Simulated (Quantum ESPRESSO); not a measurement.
# 2H-WTe2, 2 layers, AA' stacking: a series in the field along the normal, part 2 of 4

Wanted: a table for 2H-WTe2, 2 layers, AA' stacking against the field along the normal, and what can be fitted to it.

Quantum ESPRESSO 7.5; plane-wave DFT, PBE, GBRV ultrasoft pseudopotentials.

So far. Step 2 (Variable-cell relaxation of the reference):  The last row is no step: it is a fresh SCF in the final cell with a new plane-wave basis, +2 meV from the row before.

### 3. Self-consistent run, 0 V/Å

The self-consistent run of this member.

Level of this step: plane-wave DFT, PBE, GBRV ultrasoft pseudopotentials (Quantum ESPRESSO 7.5).

Contents of m0.scf.in:

```
&control
  prefix = 'm0.scf'
  outdir = './out'
  pseudo_dir = './pseudo'
  calculation = 'scf'
  tprnfor = .true.
  tefield = .true.
  dipfield = .true.
/
&system
  ibrav = 0
  nat = 6
  ntyp = 2
  ecutwfc = 40
  ecutrho = 200
  occupations = 'smearing'
  smearing = 'fd'
  degauss = 0.002
  edir = 3
  emaxpos = 0.97
  eopreg = 0.04
  eamp = 0.0
  nbnd = 32
/
&electrons
  conv_thr = 1e-09
  mixing_beta = 0.4
  electron_maxstep = 120
  mixing_mode = 'plain'
/
ATOMIC_SPECIES
  Te  127.6000  te_pbe_v1.uspp.F.UPF
  W   183.8400  w_pbe_v1.2.uspp.F.UPF
CELL_PARAMETERS angstrom
  3.52058642800000 0.00000000000000 0.00000000000000
  -1.76029321400000 3.04891728300000 0.00000000000000
  0.00000000000000 0.00000000000000 28.16726368800000
ATOMIC_POSITIONS crystal
  Te  0.333333333300 0.666666666700 0.312494914800
  W   0.000000000000 0.000000000000 0.377381472800
  Te  0.333333333300 0.666666666700 0.442336815000
  Te  0.000000000000 0.000000000000 0.557663185000
  W   0.333333333300 0.666666666700 0.622618527200
  Te  0.000000000000 0.000000000000 0.687505085200
K_POINTS automatic
  12 12 1 0 0 0
```

Run with:

```bash
$ OMP_NUM_THREADS=1 mpirun -n 4 pw.x -nk 4 -in m0.scf.in > m0.scf.out
```

Output:

```text
[banner, memory and clock lines left out]
Program PWSCF v.7.5 starts
[citation notice left out]

[...]
bravais-lattice index     =            0
     lattice parameter (alat)  =       6.6529  a.u.
     unit-cell volume          =    2040.3370 (a.u.)^3
     number of atoms/cell      =            6
     number of atomic types    =            2
     number of electrons       =        52.00
     number of Kohn-Sham states=           32
     kinetic-energy cutoff     =      40.0000  Ry
     charge density cutoff     =     200.0000  Ry
     scf convergence threshold =      1.0E-09
     mixing beta               =       0.4000
     number of iterations used =            8  plain     mixing
     Exchange-correlation= SLA  PW   PBE  PBE
                           (   1   4   3   4   0   0   0)

[...]
PseudoPot. # 1 for Te read from file:
     ./pseudo/te_pbe_v1.uspp.F.UPF
     Pseudo is Ultrasoft + core correction, Zval =  6.0
     Generated by new atomic code, or converted to UPF format
     Using radial grid of  891 points,  5 beta functions with:
                l(1) =   0
                l(2) =   0
                l(3) =   1
                l(4) =   1
                l(5) =   2
     Q(r) pseudized with  6 coefficients,  rinner =    1.800   1.800   1.800
                                                       1.800   1.800

     PseudoPot. # 2 for W  read from file:
     ./pseudo/w_pbe_v1.2.uspp.F.UPF
     Pseudo is Ultrasoft + core correction, Zval = 14.0
     Generated by new atomic code, or converted to UPF format
     Using radial grid of  923 points,  8 beta functions with:
                l(1) =   0
                l(2) =   0
                l(3) =   0
                l(4) =   1
                l(5) =   1
                l(6) =   2
                l(7) =   2
                l(8) =   3
     Q(r) pseudized with  6 coefficients,  rinner =    1.350   1.350   1.350
                                                       1.350   1.350   1.350
                                                       1.350

     atomic species   valence    mass     pseudopotential
     Te                6.00   127.60000     Te( 1.00)
     W                14.00   183.84000     W ( 1.00)

     No symmetry found

[...]
number of k points=    74  Fermi-Dirac smearing, width (Ry)=  0.0020
[...]
Dense  grid:    97133 G-vectors     FFT dimensions: (  30,  30, 240)

     Smooth grid:    69857 G-vectors     FFT dimensions: (  27,  27, 216)

     Initial potential from superposition of free atoms

     starting charge      51.7985, renormalised to      52.0000

     negative rho (up, down):  1.205E-01 0.000E+00

     Adding external electric field

     Computed dipole along edir(3) :
        Dipole                0.0000 Ry au,          0.0000 Debye
        Dipole field          0.0000 Ry au,

        Potential amp.       -0.0000 Ry
        Total length         51.0993 bohr

     Starting wfcs are   42 randomized atomic wfcs

     per-process dynamical memory:   159.1 Mb

     Self-consistent Calculation

     iteration #  1     ecut=    40.00 Ry     beta= 0.40
     Davidson diagonalization with overlap
     ethr =  1.00E-02,  avg # of iterations =  2.0

     Threshold (ethr) on eigenvalues was too large:
     Diagonalizing with lowered threshold

     Davidson diagonalization with overlap
     ethr =  5.37E-04,  avg # of iterations =  1.3

     negative rho (up, down):  1.225E-01 0.000E+00

     Adding external electric field

     Computed dipole along edir(3) :
        Dipole                0.0001 Ry au,          0.0003 Debye
        Dipole field          0.0000 Ry au,

        Potential amp.       -0.0001 Ry
        Total length         51.0993 bohr

     total energy              =    -424.18374940 Ry
     estimated scf accuracy    <       0.30070715 Ry

     iteration #  2     ecut=    40.00 Ry     beta= 0.40
[...]
negative rho (up, down):  1.225E-01 0.000E+00

[...]
Dipole               -0.0002 Ry au,         -0.0004 Debye
[...]
total energy              =    -424.20695872 Ry
     estimated scf accuracy    <       0.59578825 Ry

     iteration #  3     ecut=    40.00 Ry     beta= 0.40
[...]
negative rho (up, down):  1.239E-01 0.000E+00

[...]
Dipole                0.0017 Ry au,          0.0042 Debye
[...]
total energy              =    -424.27200073 Ry
     estimated scf accuracy    <       0.01808809 Ry

     iteration #  4     ecut=    40.00 Ry     beta= 0.40
[...]
negative rho (up, down):  1.245E-01 0.000E+00

[...]
Dipole               -0.0006 Ry au,         -0.0014 Debye
[...]
total energy              =    -424.27183626 Ry
     estimated scf accuracy    <       0.12580685 Ry

     iteration #  5     ecut=    40.00 Ry     beta= 0.40
[...]
negative rho (up, down):  1.248E-01 0.000E+00

[...]
Dipole                0.0034 Ry au,          0.0086 Debye
[...]
total energy              =    -424.27534926 Ry
     estimated scf accuracy    <       0.01241813 Ry

     iteration #  6     ecut=    40.00 Ry     beta= 0.40
[...]
negative rho (up, down):  1.252E-01 0.000E+00

[...]
Dipole               -0.0133 Ry au,         -0.0338 Debye
[...]
total energy              =    -424.27849741 Ry
     estimated scf accuracy    <       0.00649728 Ry

[...]
iteration # 15     ecut=    40.00 Ry     beta= 0.40
[...]
negative rho (up, down):  1.251E-01 0.000E+00

[...]
Dipole                0.0000 Ry au,          0.0000 Debye
[...]
total energy              =    -424.27899782 Ry
     estimated scf accuracy    <          2.0E-09 Ry

     iteration # 16     ecut=    40.00 Ry     beta= 0.40
[...]
negative rho (up, down):  1.251E-01 0.000E+00

[...]
Dipole               -0.0000 Ry au,         -0.0000 Debye
[...]
total energy              =    -424.27899782 Ry
     estimated scf accuracy    <          3.9E-09 Ry

     iteration # 17     ecut=    40.00 Ry     beta= 0.40
[...]
negative rho (up, down):  1.251E-01 0.000E+00

[...]
Dipole                0.0000 Ry au,          0.0000 Debye
[...]
total energy              =    -424.27899782 Ry
     estimated scf accuracy    <          1.1E-09 Ry

     iteration # 18     ecut=    40.00 Ry     beta= 0.40
[...]
negative rho (up, down):  1.251E-01 0.000E+00

[...]
Dipole               -0.0000 Ry au,         -0.0000 Debye
[...]
End of self-consistent calculation

          k = 0.0000 0.0000 0.0000 (  8723 PWs)   bands (ev):

   -71.1573 -71.1573 -35.3759 -35.3757 -35.3086 -35.3086 -35.3085 -35.3085
   -10.4220 -10.2318  -9.3266  -9.0305  -3.3122  -2.5673   0.0681   1.0711
     1.0711   1.0805   1.0805   1.3621   1.9758   1.9758   2.0051   2.0051
     2.0877   2.8970   5.8791   5.8791   5.9701   5.9702   6.1243   6.1243

          k = 0.0000 0.0962 0.0000 (  8777 PWs)   bands (ev):

   -71.1570 -71.1570 -35.3749 -35.3746 -35.3161 -35.3160 -35.3106 -35.3105
   -10.3190 -10.1288  -9.2545  -8.9640  -3.1944  -2.4502   0.0123   0.7862
     0.8052   1.1350   1.1532   1.1674   1.8200   1.8542   1.9037   1.9983
     2.1239   2.8241   5.5579   5.5925   5.6418   5.6920   5.8213   6.0392

[...]
the Fermi energy is     3.4067 ev

!    total energy              =    -424.27899782 Ry
     estimated scf accuracy    <          1.9E-11 Ry
     smearing contrib. (-TS)   =      -0.00000000 Ry
     internal energy E=F+TS    =    -424.27899782 Ry

     The total energy is F=E-TS. E is the sum of the following terms:
     one-electron contribution =   -2480.17421423 Ry
     hartree contribution      =    1245.45814724 Ry
     xc contribution           =    -140.40752730 Ry
     ewald contribution        =     950.84459647 Ry
     electric field correction =       0.00000000 Ry

     convergence has been achieved in  18 iterations

     negative rho (up, down):  1.251E-01 0.000E+00

     Forces acting on atoms (cartesian axes, Ry/au):

     atom    1 type  1   force =    -0.00000001   -0.00000000   -0.00579640
     atom    2 type  2   force =     0.00000001   -0.00000001   -0.00217914
     atom    3 type  1   force =    -0.00000000   -0.00000001    0.00008035
     atom    4 type  1   force =     0.00000000   -0.00000000   -0.00008048
     atom    5 type  2   force =     0.00000000    0.00000002    0.00217923
     atom    6 type  1   force =    -0.00000000    0.00000000    0.00579644

     Total force =     0.008758     Total SCF correction =     0.000021

[...]
```

Wall time 3.8 min (4 MPI ranks of Arm Neoverse V1, shared host); peak memory 1.3 GiB.

Read from the output:

```
free energy                          : -5772.6098 eV
Fermi energy                         : 3.407 eV
dipole along the normal              : 0 e·Å
valence top, on the run's zero       : 2.929 eV
conduction bottom, on the run's zero : 3.941 eV
gap by band count                    : 1.013 eV
```

### 4. Electrostatic potential, 0 V/Å

plot_num = 11 writes the bare and Hartree potential, from which vacuum levels or, in a crystal, the mean potential are read.

Contents of m0.pot.in:

```
&inputpp
  prefix = 'm0.scf'
  outdir = './out'
  filplot = 'm0.pot.dat'
  plot_num = 11
/
```

Run with:

```bash
$ OMP_NUM_THREADS=1 mpirun -n 4 pp.x -in m0.pot.in > m0.pot.out
```

Output:

```text
[banner, memory and clock lines left out]
Program POST-PROC v.7.5 starts

          URL

     ./out/m0.scf.save/

     IMPORTANT: XC functional enforced from input :
     Exchange-correlation= PBE
                           (   1   4   3   4   0   0   0)
     Any further DFT definition will be discarded
     Please, verify this is what you really want

     negative rho (up, down):  1.251E-01 0.000E+00

     Adding external electric field

     Computed dipole along edir(3) :
        Dipole               -0.0000 Ry au,         -0.0000 Debye
        Dipole field         -0.0000 Ry au,

        Potential amp.        0.0000 Ry
        Total length         51.0993 bohr

     Calling punch_plot, plot_num =  11

     Adding external electric field

     Computed dipole along edir(3) :
        Dipole               -0.0000 Ry au,         -0.0000 Debye
        Dipole field         -0.0000 Ry au,

        Potential amp.        0.0000 Ry
        Total length         51.0993 bohr

     Writing data to file  m0.pot.dat
     Message from routine chdens:
     namelist plot not found or invalid, exiting
```

Elapsed: 1.2 s, on 4 MPI ranks; peak memory 0.18 GiB; 4.6 s of CPU time.

Read from the output:

- slope of the potential above: 1.12e-4 eV/Å
- upper vacuum line continued to the top atoms, over the valence top: 4.541 eV
- slope of the potential below: -8.87e-5 eV/Å
- lower vacuum line continued to the bottom atoms, over the valence top: 4.541 eV
- vacuum level at the upper face over the valence top of the mesh: 4.542 eV
- vacuum level at the lower face over the valence top of the mesh: 4.542 eV

The potential energy, planar mean oscillates, so the rows of the table below give means over windows of 2 Å about each position, cut where the curve ends. Its maxima inside the range that stand out by 2 % of the span (Å: eV): 8.8: 21.7, 12.4: 21.7, 14.1: 3.22, 15.7: 21.7, 19.4: 21.7. Its minima: 7.9: 0.509, 10.7: -9.42, 13.4: 0.460, 14.8: 0.460, 17.5: -9.42, 20.3: 0.509.

Electrostatic potential energy of an electron, with the sawtooth; zero at the highest filled level of the SCF mesh. Potential energy, planar mean against z; means over each step:

```tsv
z (Å)	potential energy, planar mean (eV)
0	4.54
2	4.54
4	4.54
6	4.46
8	8.48
10	-2.24
12	7.64
14	2.40
16	8.76
18	-4.28
20	9.58
22	4.41
24	4.54
26	4.54
28	4.54
```

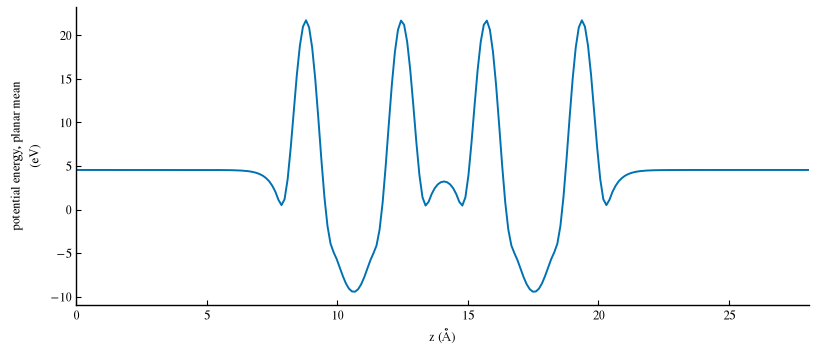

Potential energy, planar mean against z.

(Continued in part 3 of 4.)

[Logs are printed without paths, hosts, clocks, repeated set-up lines and the standing remarks that a program may print on its own settings, such as how far it seeks lower states.]

[Hosts, paths, dates, database ids (printed as entryN), source tags and the programs' standing remarks are cut or masked in the printed files.]

[Maps of the electrostatic potential energy from the unnamed code leave out the sawtooth potential of an applied field or a dipole correction, so their vacuum need not be flat; planar profiles and work functions include it.]
